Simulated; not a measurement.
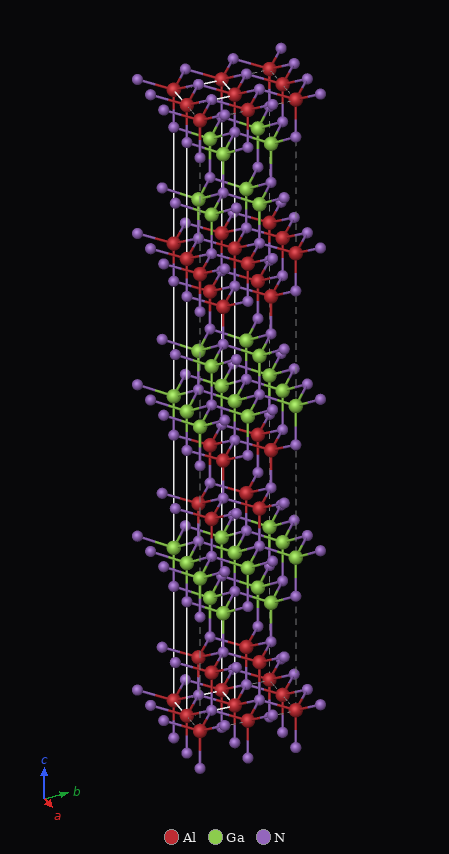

Structure drawing (ball-and-stick), viewed slightly off an axis. The solid frame is a single conventional unit cell within a 2×2×1 block. Some atoms of the next cells are drawn as well.

AlGaN$_{2}$, space group R3m (No. 160), a = 3.14 Å, b = 3.14 Å, c = 30.73 Å, α = 90.00°, β = 90.00°, γ = 120.00°.

Setup: difference of finished runs, DFT, PBE0, plane waves, PAW; plane waves to 420 eV.

> How large a gap does the method give, if there is one?

An insulator at this level, with a gap of 4.58 eV.

Starting structure: a structure type filled with these elements by a generator (whether the compound takes this form wasn't checked). Earlier steps of the study, as a rule a relaxation of our own, may have changed the cell and positions, so they can lie some per cent off the listed ones. It was run through an electronic-structure code as a DFT input.
